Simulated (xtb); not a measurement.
**Ge2NHCl6: geometry relaxation (part 3 of 3)**

The same run, continued: Ge2NHCl6 ((Cl3Ge)2NH); GFN-FF (xtb 6.7.1).  The settings are looser than a standard set-up, so the numbers are not reference values.

Geometry of the input (Å):
```
Ge -0.3228  1.3846  0.8051
Cl 0.7103  2.1420  2.4201
Cl -0.8158  2.8936  -0.6191
Cl -2.1202  0.5795  1.5332
N  0.6608  0.0120  0.1154
Ge 0.1622  -1.3992  -0.9020
Cl 1.8082  -2.0270  -1.9029
Cl -1.4178  -0.7956  -2.1658
Cl -0.5535  -2.9314  0.4743
H  1.7008  0.1547  0.2000
```

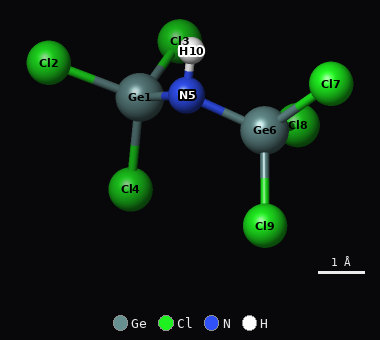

The geometry at step 11 of the log (ball-and-stick view, seen at a tilt; atoms are numbered from 1 in the order of the input).

## What the program printed, continued
```
 ---------------------------
Ge1-Cl2=2.1618       Ge1-Cl3=2.1632       Ge1-Cl4=2.1642       Ge1-N5=1.8771        Ge1-Ge6=3.0910       Cl2-Ge1=2.1618
Cl3-Ge1=2.1632       Cl4-Ge1=2.1642       N5-Ge1=1.8771        N5-Ge6=1.8757        N5-H10=1.0103        Ge6-Ge1=3.0910
Ge6-N5=1.8757        Ge6-Cl7=2.1611       Ge6-Cl8=2.1628       Ge6-Cl9=2.1617       Cl7-Ge6=2.1611       Cl8-Ge6=2.1628
Cl9-Ge6=2.1617       H10-N5=1.0103
 N  H  Rav=1.0103 sigma=0.0000  Rmin=1.0103  Rmax=1.0103     1
 Ge N  Rav=1.8764 sigma=0.0007  Rmin=1.8757  Rmax=1.8771     2
 Ge Cl Rav=2.1625 sigma=0.0010  Rmin=2.1611  Rmax=2.1642     6
 Ge Ge Rav=3.0910 sigma=0.0000  Rmin=3.0910  Rmax=3.0910     1

 selected bond angles (degree)
 --------------------
Cl3-Ge1-Cl2=107.16             Cl4-Ge1-Cl2=107.49             Cl4-Ge1-Cl3=106.96             N5-Ge1-Cl2=111.64
N5-Ge1-Cl3=111.36              N5-Ge1-Cl4=111.96              Ge6-Ge1-Cl2=145.43             Ge6-Ge1-Cl3= 96.76
Ge6-Ge1-Cl4= 88.25             Ge6-Ge1-N5= 34.53              Ge6-N5-Ge1=110.91              H10-N5-Ge1=105.04
H10-N5-Ge6=109.64              N5-Ge6-Ge1= 34.56              Cl7-Ge6-Ge1=144.91             Cl7-Ge6-N5=111.20
Cl8-Ge6-Ge1= 88.19             Cl8-Ge6-N5=111.67              Cl8-Ge6-Cl7=106.88             Cl9-Ge6-Ge1= 97.11
Cl9-Ge6-N5=111.61              Cl9-Ge6-Cl7=107.60             Cl9-Ge6-Cl8=107.64

 selected dihedral angles (degree)
 ---------------------------------
Ge6-N5-Ge1-Cl2=170.46         Ge6-N5-Ge1-Cl3=290.20         Ge6-N5-Ge1-Cl4= 49.90         H10-N5-Ge1-Cl2=288.83
H10-N5-Ge1-Cl3= 48.57         H10-N5-Ge1-Cl4=168.26         H10-N5-Ge1-Ge6=118.37         Ge1-Ge6-N5-H10=244.46
Cl7-Ge6-N5-Ge1=169.73         Cl7-Ge6-N5-H10= 54.19         Cl8-Ge6-N5-Ge1= 50.44         Cl8-Ge6-N5-H10=294.90
Cl9-Ge6-N5-Ge1=289.89         Cl9-Ge6-N5-H10=174.35
           -------------------------------------------------
          |                Final Singlepoint                |
           -------------------------------------------------
         :::::::::::::::::::::::::::::::::::::::::::::::::::::
         ::                     SUMMARY                     ::
         :::::::::::::::::::::::::::::::::::::::::::::::::::::
         :: total energy              -0.558811083200 Eh    ::
         :: gradient norm              0.002598517762 Eh/a0 ::
         ::.................................................::
         :: bond energy               -0.571042648482 Eh    ::
         :: angle energy               0.030988194006 Eh    ::
         :: torsion energy             0.001809144850 Eh    ::
         :: repulsion energy           0.049073645649 Eh    ::
         :: electrostat energy        -0.056904516832 Eh    ::
         :: dispersion energy         -0.012359857293 Eh    ::
         :: HB energy                 -0.000028604045 Eh    ::
         :: XB energy                  0.000000000000 Eh    ::
         :: bonded atm energy         -0.000346441052 Eh    ::
         :: external energy            0.000000000000 Eh    ::
         :: add. restraining           0.000000000000 Eh    ::
         :: total charge              -0.000000000000 e     ::
         :::::::::::::::::::::::::::::::::::::::::::::::::::::

           -------------------------------------------------
          |                Property Printout                |
           -------------------------------------------------

molecular dipole:
                 x           y           z       tot (Debye)
 q only:        0.381       0.141      -0.089       1.058
           -------------------------------------------------
          |                Geometry Summary                 |
           -------------------------------------------------

      molecular mass/u    :      372.9873698
   center of mass at/Å    :       -0.2339529      -0.0590854       0.0171785
  moments of inertia/u·Å² :        0.7687565E+03   0.1852154E+04   0.1946115E+04
rotational constants/cm⁻¹ :        0.2192844E-01   0.9101634E-02   0.8662198E-02

 * 9 selected distances

     #   Z          #   Z                                           value/Å
     1  32 ge       2  17 cl                                      2.1617881
     1  32 ge       3  17 cl                                      2.1631583
     1  32 ge       4  17 cl                                      2.1641903 (max)
     1  32 ge       5   7 n                                       1.8770645
     5   7 n        6  32 ge                                      1.8757305
     6  32 ge       7  17 cl                                      2.1611022
     6  32 ge       8  17 cl                                      2.1627704
     6  32 ge       9  17 cl                                      2.1617308
     5   7 n       10   1 h                                       1.0102522 (min)

 * 3 distinct bonds (by element types)

   Z      Z             #   av. dist./Å        max./Å        min./Å
   1 H    7 N           1     1.0102522     1.0102522     1.0102522
   7 N   32 Ge          2     1.8763975     1.8770645     1.8757305
  17 Cl  32 Ge          6     2.1624567     2.1641903     2.1611022

optimized geometry written to: xtbopt.coord

           -------------------------------------------------
          | TOTAL ENERGY               -0.558811083200 Eh   |
          | GRADIENT NORM               0.002598517762 Eh/α |
           -------------------------------------------------
########################################################################
[WARNING] Runtime exception occurred
-1- gfnff_setup: Could not read topology file.
########################################################################

------------------------------------------------------------------------
------------------------------------------------------------------------
 total:
 *  cpu-time:     0 d,  0 h,  0 min,  0.021 sec
 * ratio c/w:     0.322 speedup
 SCF:
 *  cpu-time:     0 d,  0 h,  0 min,  0.001 sec
 * ratio c/w:     0.999 speedup
 ANC optimizer:
 *  cpu-time:     0 d,  0 h,  0 min,  0.014 sec
 * ratio c/w:     0.266 speedup
```

## Standard error
```
normal termination of xtb
```

## Trajectory as extended XYZ (Å, eV, eV/Å), 22 frames, from step=0 to step=21
```
10
Properties=species:S:1:pos:R:3 step=0 energy=-14.64681
Ge   -0.3228    1.3846    0.8051
Cl    0.7103    2.1420    2.4201
Cl   -0.8158    2.8936   -0.6191
Cl   -2.1202    0.5795    1.5332
N     0.6608    0.0120    0.1154
Ge    0.1622   -1.3992   -0.9020
Cl    1.8082   -2.0270   -1.9029
Cl   -1.4178   -0.7956   -2.1658
Cl   -0.5535   -2.9314    0.4743
H     1.7008    0.1547    0.2000
10
Properties=species:S:1:pos:R:3 step=1 energy=-14.95068
Ge   -0.3382    1.3741    0.8361
Cl    0.7091    2.2551    2.4597
Cl   -0.7802    2.9403   -0.5961
Cl   -2.1761    0.5795    1.5713
N     0.6901    0.0326    0.1283
Ge    0.1483   -1.4103   -0.8379
Cl    1.7855   -2.0986   -1.9915
Cl   -1.3903   -0.8365   -2.2461
Cl   -0.5483   -3.0071    0.4490
H     1.7122    0.1841    0.1855
10
Properties=species:S:1:pos:R:3 step=2 energy=-15.01232
Ge   -0.3243    1.3830    0.8526
Cl    0.6772    2.3127    2.5303
Cl   -0.7903    2.9297   -0.6070
Cl   -2.2069    0.6113    1.5984
N     0.7406    0.0481    0.1382
Ge    0.1727   -1.3872   -0.8640
Cl    1.8242   -2.1979   -2.0088
Cl   -1.4559   -0.8749   -2.2134
Cl   -0.5742   -3.0250    0.3636
H     1.7489    0.2134    0.1684
10
Properties=species:S:1:pos:R:3 step=3 energy=-15.04825
Ge   -0.3295    1.3740    0.8715
Cl    0.6551    2.3546    2.5471
Cl   -0.7728    2.9087   -0.6021
Cl   -2.2267    0.5990    1.5992
N     0.7534    0.0229    0.1723
Ge    0.1664   -1.4072   -0.8676
Cl    1.8065   -2.2193   -2.0501
Cl   -1.4291   -0.8457   -2.2302
Cl   -0.5703   -3.0072    0.3920
H     1.7591    0.2334    0.1263
10
Properties=species:S:1:pos:R:3 step=4 energy=-15.05961
Ge   -0.3307    1.3739    0.8918
Cl    0.6308    2.3906    2.5590
Cl   -0.7561    2.8691   -0.6148
Cl   -2.2287    0.5884    1.5976
N     0.7738   -0.0022    0.2329
Ge    0.1721   -1.4199   -0.8541
Cl    1.7868   -2.2326   -2.0738
Cl   -1.4056   -0.8220   -2.2161
Cl   -0.6005   -3.0191    0.3748
H     1.7701    0.2870    0.0610
10
Properties=species:S:1:pos:R:3 step=5 energy=-15.07757
Ge   -0.3283    1.3804    0.8917
Cl    0.6191    2.4120    2.5484
Cl   -0.7624    2.8502   -0.6276
Cl   -2.2115    0.5822    1.6012
N     0.7841    0.0012    0.2374
Ge    0.1748   -1.4218   -0.8543
Cl    1.7714   -2.2362   -2.0849
Cl   -1.3984   -0.7990   -2.2030
Cl   -0.6002   -3.0295    0.3583
H     1.7634    0.2737    0.0909
10
Properties=species:S:1:pos:R:3 step=6 energy=-15.09543
Ge   -0.3177    1.3686    0.8970
Cl    0.5921    2.4575    2.5342
Cl   -0.7682    2.8082   -0.6441
Cl   -2.2009    0.5914    1.6097
N     0.8059   -0.0248    0.2798
Ge    0.1800   -1.4240   -0.8532
Cl    1.7588   -2.2414   -2.0852
Cl   -1.3895   -0.7488   -2.1742
Cl   -0.6094   -3.0569    0.3200
H     1.7610    0.2835    0.0742
10
Properties=species:S:1:pos:R:3 step=7 energy=-15.11379
Ge   -0.2970    1.3402    0.9068
Cl    0.5433    2.5245    2.5050
Cl   -0.7651    2.6971   -0.7130
Cl   -2.1744    0.5965    1.6397
N     0.8551   -0.0769    0.3816
Ge    0.1977   -1.4195   -0.8287
Cl    1.7322   -2.2123   -2.0986
Cl   -1.3649   -0.6615   -2.1127
Cl   -0.6651   -3.0976    0.2450
H     1.7502    0.3227    0.0332
10
Properties=species:S:1:pos:R:3 step=8 energy=-15.13490
Ge   -0.2929    1.3250    0.9036
Cl    0.5557    2.5270    2.4786
Cl   -0.7680    2.6726   -0.7306
Cl   -2.1727    0.5861    1.6406
N     0.8589   -0.0767    0.3813
Ge    0.1977   -1.4044   -0.8201
Cl    1.7327   -2.1879   -2.0888
Cl   -1.3683   -0.6415   -2.0988
Cl   -0.6715   -3.0956    0.2336
H     1.7405    0.3088    0.0589
10
Properties=species:S:1:pos:R:3 step=9 energy=-15.15643
Ge   -0.2939    1.3001    0.9008
Cl    0.5533    2.5441    2.4429
Cl   -0.7456    2.6005   -0.7830
Cl   -2.1679    0.5498    1.6571
N     0.8700   -0.0964    0.4211
Ge    0.1837   -1.3818   -0.7985
Cl    1.7182   -2.1709   -2.0715
Cl   -1.3561   -0.5515   -2.0743
Cl   -0.6640   -3.1018    0.2145
H     1.7143    0.3211    0.0491
10
Properties=species:S:1:pos:R:3 step=10 energy=-15.17104
Ge   -0.2848    1.2489    0.8933
Cl    0.5492    2.5693    2.3919
Cl   -0.7297    2.4875   -0.8337
Cl   -2.1665    0.4995    1.6641
N     0.9059   -0.1344    0.4775
Ge    0.1855   -1.3621   -0.7630
Cl    1.7195   -2.1155   -2.0786
Cl   -1.3343   -0.4572   -2.0242
Cl   -0.7204   -3.0645    0.2073
H     1.6876    0.3418    0.0237
10
Properties=species:S:1:pos:R:3 step=11 energy=-15.17448
Ge   -0.2882    1.2599    0.8896
Cl    0.5549    2.5421    2.4092
Cl   -0.7343    2.5041   -0.8198
Cl   -2.1652    0.4916    1.6583
N     0.8991   -0.1158    0.4489
Ge    0.1828   -1.3581   -0.7685
Cl    1.7238   -2.1282   -2.0809
Cl   -1.3343   -0.4833   -2.0421
Cl   -0.7196   -3.0389    0.2354
H     1.6932    0.3398    0.0282
10
Properties=species:S:1:pos:R:3 step=12 energy=-15.17725
Ge   -0.2869    1.2571    0.8986
Cl    0.5537    2.5547    2.4081
Cl   -0.7397    2.4891   -0.8202
Cl   -2.1605    0.4802    1.6555
N     0.9072   -0.1131    0.4527
Ge    0.1858   -1.3513   -0.7706
Cl    1.7188   -2.1449   -2.0747
Cl   -1.3298   -0.4714   -2.0386
Cl   -0.7304   -3.0387    0.2279
H     1.6940    0.3516    0.0194
10
Properties=species:S:1:pos:R:3 step=13 energy=-15.17921
Ge   -0.2843    1.2491    0.8979
Cl    0.5380    2.5596    2.4095
Cl   -0.7453    2.4758   -0.8179
Cl   -2.1483    0.4636    1.6656
N     0.9190   -0.1130    0.4483
Ge    0.1884   -1.3483   -0.7719
Cl    1.7161   -2.1627   -2.0675
Cl   -1.3176   -0.4531   -2.0406
Cl   -0.7475   -3.0219    0.2354
H     1.6937    0.3642   -0.0004
10
Properties=species:S:1:pos:R:3 step=14 energy=-15.18224
Ge   -0.2782    1.2402    0.9024
Cl    0.5284    2.5592    2.4164
Cl   -0.7706    2.4619   -0.8025
Cl   -2.1328    0.4296    1.6648
N     0.9382   -0.1052    0.4330
Ge    0.1910   -1.3423   -0.7731
Cl    1.7093   -2.2009   -2.0538
Cl   -1.2931   -0.4325   -2.0563
Cl   -0.7769   -2.9825    0.2600
H     1.6967    0.3858   -0.0327
10
Properties=species:S:1:pos:R:3 step=15 energy=-15.18822
Ge   -0.2731    1.2240    0.9097
Cl    0.5069    2.5528    2.4316
Cl   -0.8250    2.4637   -0.7539
Cl   -2.0892    0.3365    1.6784
N     0.9775   -0.0780    0.3823
Ge    0.1999   -1.3306   -0.7826
Cl    1.6985   -2.3033   -2.0133
Cl   -1.2356   -0.4092   -2.1091
Cl   -0.8518   -2.8810    0.3218
H     1.7041    0.4385   -0.1066
10
Properties=species:S:1:pos:R:3 step=16 energy=-15.19317
Ge   -0.2629    1.2187    0.9128
Cl    0.5004    2.5275    2.4503
Cl   -0.8866    2.4687   -0.7285
Cl   -2.0514    0.2828    1.6946
N     1.0036   -0.0555    0.3447
Ge    0.2019   -1.3212   -0.7849
Cl    1.6847   -2.3755   -1.9713
Cl   -1.1864   -0.3988   -2.1641
Cl   -0.8992   -2.8069    0.3634
H     1.7079    0.4734   -0.1586
10
Properties=species:S:1:pos:R:3 step=17 energy=-15.19763
Ge   -0.2639    1.2140    0.9104
Cl    0.5173    2.5098    2.4429
Cl   -0.9155    2.4847   -0.7133
Cl   -2.0316    0.2555    1.7114
N     1.0065   -0.0461    0.3297
Ge    0.2009   -1.3164   -0.7841
Cl    1.6822   -2.3980   -1.9309
Cl   -1.1624   -0.4093   -2.1986
Cl   -0.9200   -2.7678    0.3682
H     1.6985    0.4869   -0.1774
10
Properties=species:S:1:pos:R:3 step=18 energy=-15.20041
Ge   -0.2651    1.2041    0.9135
Cl    0.5274    2.5006    2.4421
Cl   -0.9583    2.4830   -0.6937
Cl   -2.0007    0.2076    1.7431
N     1.0231   -0.0288    0.3089
Ge    0.2064   -1.3068   -0.7860
Cl    1.6776   -2.4555   -1.8829
Cl   -1.1187   -0.4066   -2.2431
Cl   -0.9676   -2.7067    0.3762
H     1.6880    0.5223   -0.2199
10
Properties=species:S:1:pos:R:3 step=19 energy=-15.20297
Ge   -0.2697    1.2053    0.9166
Cl    0.5491    2.5030    2.4399
Cl   -0.9796    2.4798   -0.6892
Cl   -1.9909    0.2149    1.7749
N     1.0167   -0.0220    0.3073
Ge    0.2102   -1.3075   -0.7915
Cl    1.6817   -2.4718   -1.8567
Cl   -1.0984   -0.4226   -2.2701
Cl   -0.9802   -2.6959    0.3533
H     1.6730    0.5299   -0.2266
10
Properties=species:S:1:pos:R:3 step=20 energy=-15.20520
Ge   -0.2705    1.2035    0.9228
Cl    0.5679    2.5041    2.4388
Cl   -1.0165    2.4743   -0.6663
Cl   -1.9708    0.1985    1.8054
N     1.0159   -0.0093    0.2904
Ge    0.2142   -1.3076   -0.8000
Cl    1.6874   -2.5101   -1.8200
Cl   -1.0600   -0.4272   -2.3124
Cl   -1.0132   -2.6615    0.3556
H     1.6576    0.5484   -0.2560
10
Properties=species:S:1:pos:R:3 step=21 energy=-15.20602
Ge   -0.2640    1.2059    0.9292
Cl    0.5685    2.5129    2.4366
Cl   -1.0208    2.4642   -0.6593
Cl   -1.9692    0.2036    1.8074
N     1.0122   -0.0118    0.2876
Ge    0.2086   -1.3144   -0.7967
Cl    1.6941   -2.5007   -1.8245
Cl   -1.0465   -0.4249   -2.3169
Cl   -1.0206   -2.6652    0.3599
H     1.6499    0.5437   -0.2651
```

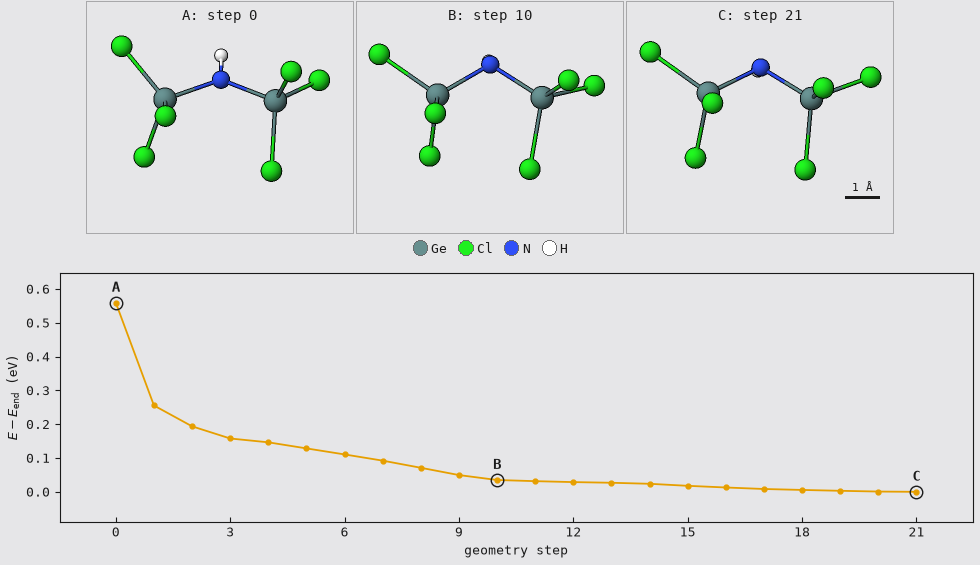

Frames of the relaxation (ball-and-stick view, seen at a tilt) above the curves, on which the letters mark them (steps are counted from 0).

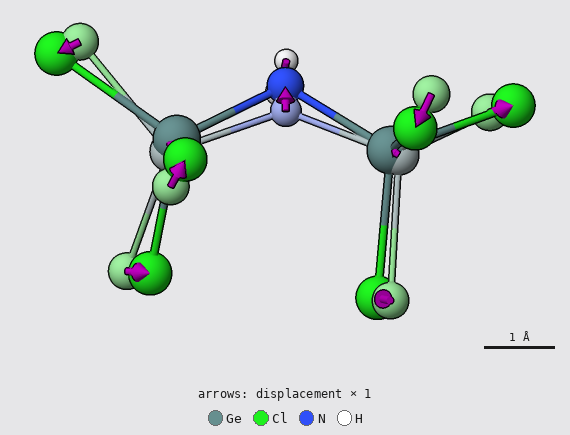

Start (faint) and end (solid) with the displacements as pink arrows, at true length (ball-and-stick view, seen at a tilt). The two geometries are laid on each other by the best rigid fit. After 21 geometry steps the energy has fallen by 0.559 eV. H10 moves most after the best rigid fit: 0.60 Å. Largest moves by element: H 0.60 Å, Cl 0.57 Å, N 0.39 Å, Ge 0.23 Å. Among the contacts that change: Ge6–Cl7 2.026 → 2.161 Å, Ge1–Cl2 2.061 → 2.162 Å, N5–Ge6 1.810 → 1.876 Å, Ge1–Cl4 2.100 → 2.164 Å. Among the angles that change: Ge1–N5–Ge6 130.6° → 110.9°, Ge1–N5–H10 113.6° → 105.0°, Cl7–Ge6–Cl8 113.6° → 106.9°. (Atoms are counted from 1 in the order of the input.)

## Key numbers

| quantity | value |
| --- | --- |
| outcome | converged |
| total energy | −0.558811 hartree |
| dispersion energy | −0.012360 hartree |
| dipole moment | 1.06 D |
| peak memory | 0.071 GiB |

## Remarks

Settings noted for this run: method = gfn-ff; task = optimise; opt_level = loose; x = {}; partner = base. These settings are looser than, or depart from, a standard set-up, so the numbers are not reference values for this system.
